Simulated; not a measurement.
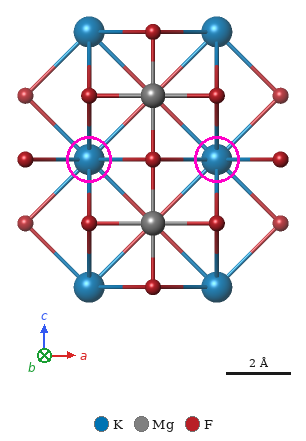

Perfect KMgF$_{3}$. The picture is a ball-and-stick view of the atoms within 4.8 Å of one point, in a slice 5.0 Å thick across the line of sight, seen along the b axis.

Method: DFT, PBEsol, PAW, plane waves. Set-up: plane-wave cutoff 420 eV; k-point mesh 1 × 1 × 1; mesh shifted by (0.25, 0.25, 0.25); no spin polarisation. Fermi-Dirac smearing of 0.01 eV. A uniform background neutralises the charged cell. The axes drawn are those of the host's conventional cell.

A potassium atom is replaced by sodium and a potassium atom is taken out (a vacancy), the two sites 4.0 Å apart at the ringed places, in charge state +1. The supercell has 40 sites, and the atoms are relaxed at the host's cell.

How do the neighbours respond?

Answer. In the host the K atom has 12 F at 2.82 Å; the Na atom ends with 12 F at 2.56 to 3.02 Å. Around the empty K site the host had 12 F at 2.82 Å; after relaxation the nearest atoms are 12 F at 2.88 to 2.91 Å, 8 Mg at 3.41 to 3.43 Å. Of the host's atoms, a fluorine atom moves furthest from its site, by 0.10 Å. The Na atom itself moves about 0.28 Å from where it was put, the exact value depending on how a shift of the host is counted.

The relaxed defect, seen from the same direction:

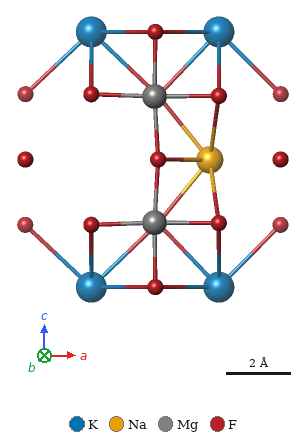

Limits of the set-up: the periodic images lie only 8.0 Å apart, so the values are limited by the cell's size; the cell is charged, on a uniform background, and energies carry no finite-size correction.

Cost: the PBEsol relaxation behind this (39 atoms in its input) took 1.9 min of wall time on 7 threads of Arm Neoverse V2. Command: `dft run in.yaml --threads 7 --pin off --max-ram 13300MiB --runs-dir r --events-out ev --progress --plain`. The machine was shared with other jobs. The program was a development build.
